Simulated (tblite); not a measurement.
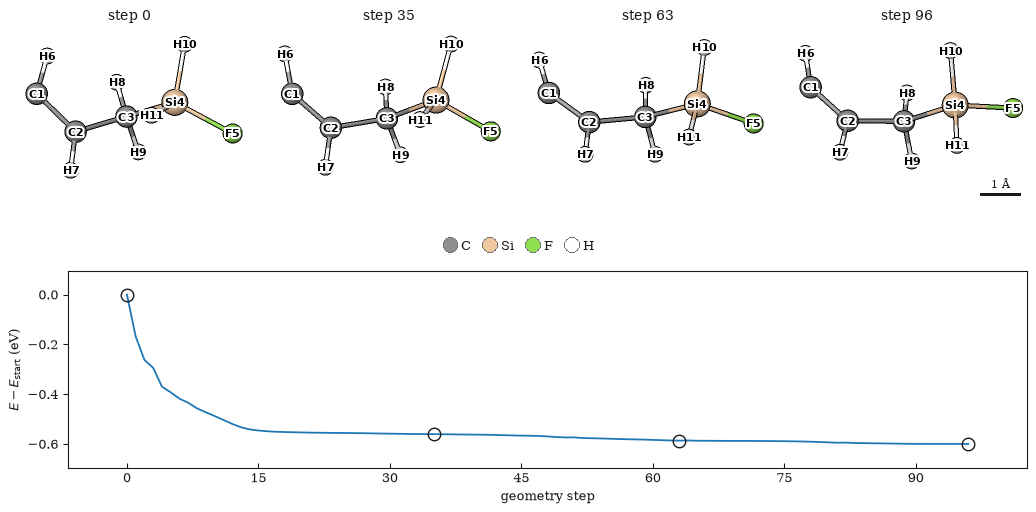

Frames of a relaxation of C$_{3}$H$_{6}$FSi (multiplicity 2), marked on the history of the run. The picture is a ball-and-stick view, seen at a tilt.

Theory: tblite, GFN2-xTB geometry optimisation, gas phase. 

What happens along the run?

After 96 geometry steps the energy has fallen by 0.600 eV. The largest move after the best rigid fit is that of H11, 1.05 Å. By element the largest moves are H 1.05 Å, F 0.79 Å, C 0.39 Å, Si 0.16 Å. Near-neighbour distances that change, for instance: C1–C2 1.362 → 1.290 Å, Si4–F5 1.651 → 1.614 Å, C3–Si4 1.870 → 1.900 Å, C1–H6 1.092 → 1.065 Å. Among the angles between lasting bonds that change: C2–C1–H6 114.9° → 139.0°, C1–C2–C3 116.4° → 125.8°, H10–Si4–H11 105.8° → 114.7°. Among other motions, groups turn about C3–Si4 by about 50°. The run took 0.43 s on 1 thread of Intel(R) Xeon(R) 6975P-C (shared host). From step 0 to 35: H6 moves most (0.54 Å), energy −0.561 eV. From step 35 to 63: H6 moves most (0.56 Å), energy −0.026 eV. From step 63 to 96: F5 moves most (0.40 Å), energy −0.013 eV.

| step | E − E(0), eV |
| --- | --- |
| 0 | 0.0000 |
| 1 | -0.1681 |
| 2 | -0.2623 |
| 3 | -0.2944 |
| 4 | -0.3700 |
| 5 | -0.3926 |
| 6 | -0.4180 |
| 7 | -0.4344 |
| 8 | -0.4569 |
| 9 | -0.4726 |
| 10 | -0.4875 |
| 15 | -0.5458 |
| 19 | -0.5529 |
| 24 | -0.5555 |
| 28 | -0.5573 |
| 33 | -0.5600 |
| 37 | -0.5613 |
| 42 | -0.5636 |
| 46 | -0.5668 |
| 51 | -0.5734 |
| 55 | -0.5788 |
| 60 | -0.5834 |
| 64 | -0.5858 |
| 69 | -0.5875 |
| 73 | -0.5881 |
| 78 | -0.5908 |
| 82 | -0.5945 |
| 87 | -0.5980 |
| 91 | -0.5995 |
| 96 | -0.5998 |
